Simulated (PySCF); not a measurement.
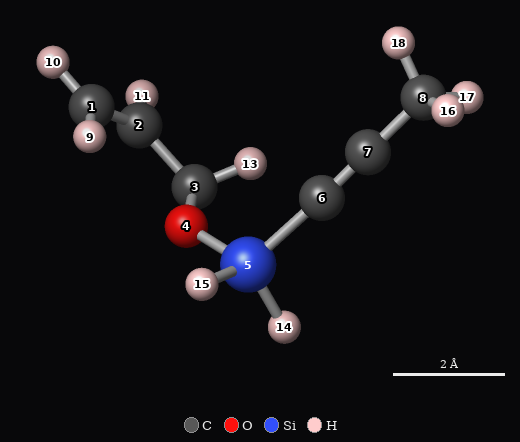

The input geometry (ball-and-stick view, seen at a tilt; atoms are numbered from 1 in the order of the input).

NMR shielding calculation, with input and output: C$_{6}$H$_{10}$OSi

The run: NMR shielding calculation of C$_{6}$H$_{10}$OSi. Method and program: GIAO mPW1PW91/pcSseg-1 NMR shielding, non-relativistic, gas phase (PySCF 2.14.0).

The geometry comes from this level: GFN2-xTB. Figures and captions count atoms from 1; the log counts them from 0 in places.

### Input
```
{"job": {"kind": "nmr", "xc": "mPW1PW91", "basis": "pcSseg-1", "pop": true}, "charge": 0, "multiplicity": 1}
C     -2.483761     1.430390     0.912757
C     -2.615071     0.391117     0.112177
C     -1.679950    -0.781100     0.082393
O     -0.698667    -0.694563     1.065279
Si     0.853948    -1.163486     1.034169
C      1.731402    -0.461814    -0.436983
C      2.257458     0.032405    -1.402357
C      2.900205     0.623000    -2.555781
H     -1.668077     1.488201     1.612735
H     -3.179574     2.251351     0.899751
H     -3.428736     0.319416    -0.597377
H     -2.258964    -1.705041     0.234077
H     -1.224108    -0.843808    -0.916909
H      0.979994    -2.625829     0.948096
H      1.305194    -0.581149     2.289725
H      3.961857     0.767608    -2.356226
H      2.789988    -0.029710    -3.421857
H      2.448103     1.589329    -2.780086
```

The first line tells a small driver script what to run in PySCF; the rest is the geometry in Å.

Launched with:
```bash
OMP_NUM_THREADS=1 python <driver script> task.json out
```

### What the program printed
```
coarse grid: 15432 points
cycle   1  E = -599.0290684800  dE =  9.637e-01  |g| = 7.659e-01  |ddm| = 4.021e+00
cycle   2  E = -598.9040993981  dE =  1.250e-01  |g| = 1.118e+00  |ddm| = 1.699e+00
cycle   3  E = -599.1439422884  dE = -2.398e-01  |g| = 1.531e-01  |ddm| = 1.122e+00
cycle   4  E = -599.1485687877  dE = -4.626e-03  |g| = 5.268e-02  |ddm| = 1.686e-01
cycle   5  E = -599.1489767707  dE = -4.080e-04  |g| = 3.652e-02  |ddm| = 6.139e-02
cycle   6  E = -599.1492971898  dE = -3.204e-04  |g| = 4.397e-03  |ddm| = 2.827e-02
cycle   7  E = -599.1493016321  dE = -4.442e-06  |g| = 1.043e-03  |ddm| = 4.985e-03
final grid: 144104 points
cycle   8  E = -599.2096798628  dE = -3.016e-05  |g| = 6.899e-03  |ddm| = 3.163e-02
cycle   9  E = -599.2096723320  dE =  7.531e-06  |g| = 9.447e-03  |ddm| = 1.158e-02
cycle  10  E = -599.2096896999  dE = -1.737e-05  |g| = 1.211e-03  |ddm| = 6.866e-03
cycle  11  E = -599.2096900245  dE = -3.246e-07  |g| = 1.500e-04  |ddm| = 1.064e-03
cycle  12  E = -599.2096900244  dE =  8.333e-11  |g| = 1.512e-04  |ddm| = 2.014e-04
cycle  13  E = -599.2096900297  dE = -5.337e-09  |g| = 3.017e-05  |ddm| = 1.171e-04
cycle  14  E = -599.2096900299  dE = -2.113e-10  |g| = 1.091e-05  |ddm| = 3.232e-05
```

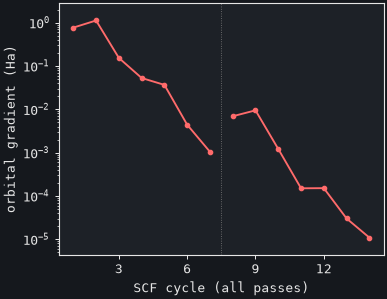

Convergence of the self-consistent field: orbital gradient against the SCF cycle. The dotted line marks the change from a coarse to the final integration grid. The first 7 cycles use a coarse grid, the final grid takes over at cycle 8, and the field converges after 14 cycles in all.

```
converged SCF energy = -599.2096900299

GIAO shielding tensors (ppm)
atom      isotropic    diamagn.    paramagn.     s11        s22        s33       span
  0 C       66.852     254.653    -187.801    -50.198     71.281    179.473    229.671
  1 C       42.065     259.137    -217.072    -77.609     55.476    148.329    225.938
  2 C      119.191     245.094    -125.903     98.430    106.638    152.505     54.075
  3 O      316.811     401.584     -84.772    272.178    320.524    357.731     85.554
  4 Si     399.263     882.998    -483.735    358.416    377.223    462.149    103.733
  5 C      102.434     261.435    -159.000     13.560     24.299    269.444    255.884
  6 C       73.235     275.511    -202.276    -26.030    -16.967    262.702    288.733
  7 C      179.959     251.421     -71.463    171.604    172.059    196.213     24.608
  8 H       25.807      33.573      -7.766     22.706     24.347     30.369      7.663
  9 H       26.197      28.362      -2.165     23.569     25.685     29.337      5.768
 10 H       25.707      30.164      -4.457     24.451     25.239     27.430      2.979
 11 H       27.222      29.288      -2.066     22.292     26.382     32.991     10.699
 12 H       27.235      33.721      -6.486     22.498     28.145     31.062      8.565
 13 H       26.695      29.865      -3.170     23.072     25.197     31.817      8.745
 14 H       26.806      30.910      -4.104     22.976     25.330     32.112      9.136
 15 H       29.702      25.310       4.393     24.793     27.791     36.523     11.730
 16 H       29.720      27.892       1.828     24.810     28.020     36.329     11.519
 17 H       29.675      31.437      -1.762     24.645     28.302     36.078     11.433
```

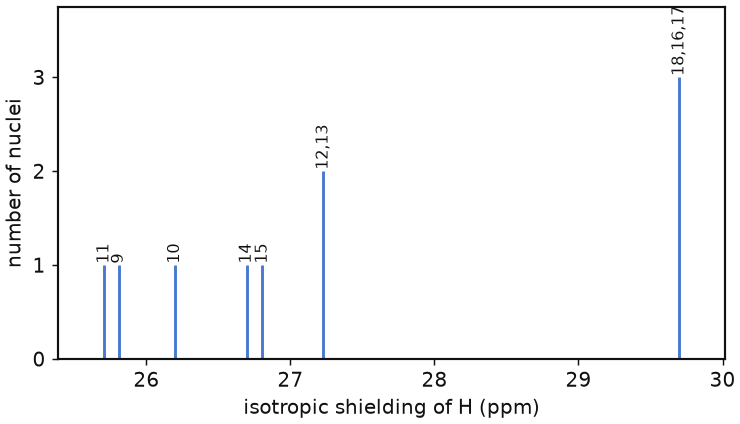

Isotropic shieldings of the hydrogen nuclei in this fixed geometry, labelled by atom number; shielding grows to the right, so chemical shift grows to the left. The least shielded is H11 (25.7 ppm), the most shielded H17 (29.7 ppm).

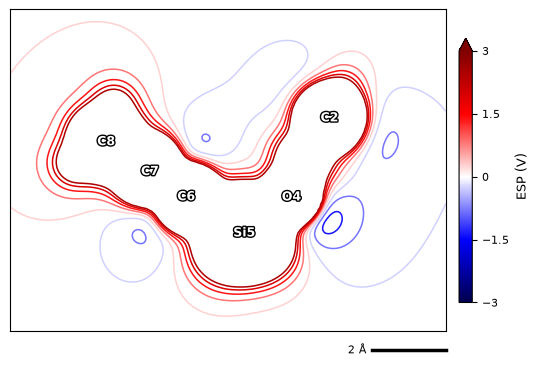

Electrostatic potential on the plane of atoms O4, Si5 and C6.

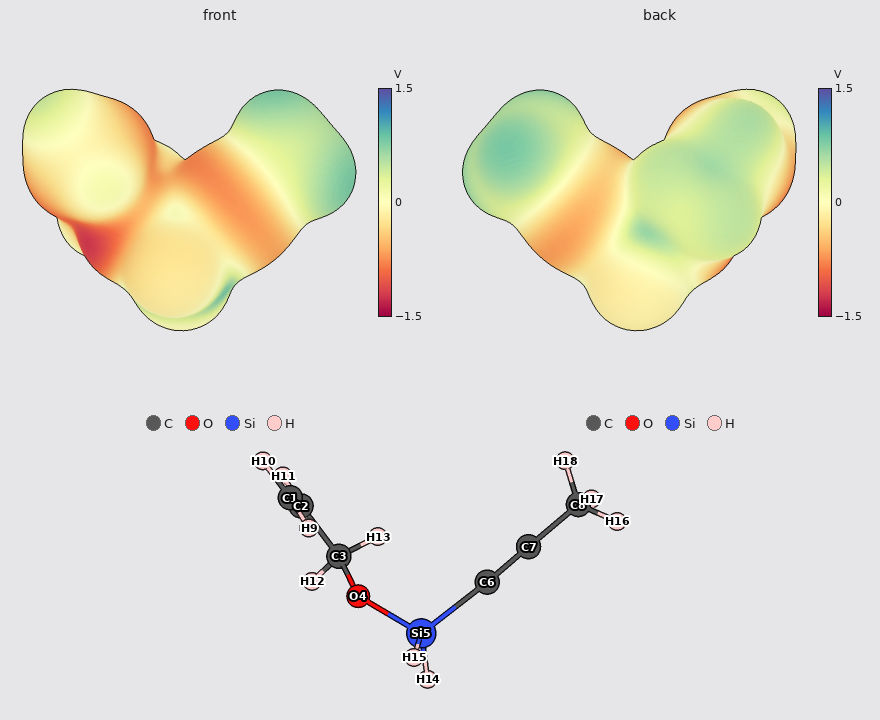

The electrostatic potential painted on the density surface at 0.001 e/bohr³, seen at a tilt and from behind; red is negative and blue positive. The bare structure is drawn below in the same view. A positive charge is drawn to the negative regions and a negative charge to the positive ones. Its dipole moment is 2.37 D.

### Results in brief

```csv
quantity,value
outcome,converged
total energy,−599.209690 hartree
HOMO,−7.36 eV
LUMO,−0.11 eV
dipole moment,2.37 D
"isotropic shielding, C",42.1 to 180.0 ppm
"isotropic shielding, O",316.8 ppm
"isotropic shielding, Si",399.3 ppm
"isotropic shielding, H",25.7 to 29.7 ppm
hardware,"1 CPU thread, shared host"
wall time,41 s
peak memory,0.93 GiB
```

### Remarks

Settings chosen away from the usual ones: mPW1PW91/pcSseg-1.

Hardware used: one thread of Intel Xeon at 2.6 GHz. The machine was shared with other jobs.
